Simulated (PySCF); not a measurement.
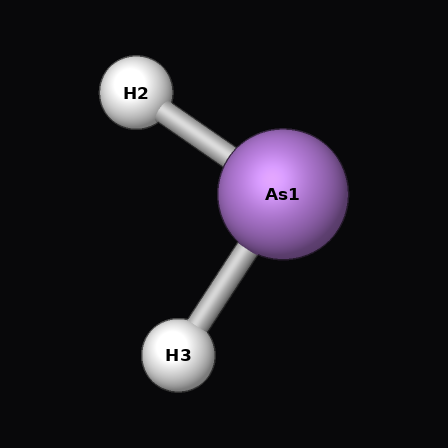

The questions are on Mulliken spin populations. State: neutral, doublet. The computed structure is the end point of a PBE/def2-TZVP optimisation. Level of theory: UKS-based PBE, As def2-TZVP, H def2-TZVP; non-relativistic; density fitting (PySCF 2.14.0).

Give the Mulliken spin populations atom by atom.

| atom | value (e) |
| --- | --- |
| As1 | 1.07 |
| H2 | −0.04 |
| H3 | −0.04 |

Mulliken values depend strongly on the basis set.

Timing: the PySCF run behind this (3 atoms in its input) took 8.9 s of wall time on 2 threads of Arm Neoverse V2. The host was shared with other jobs.
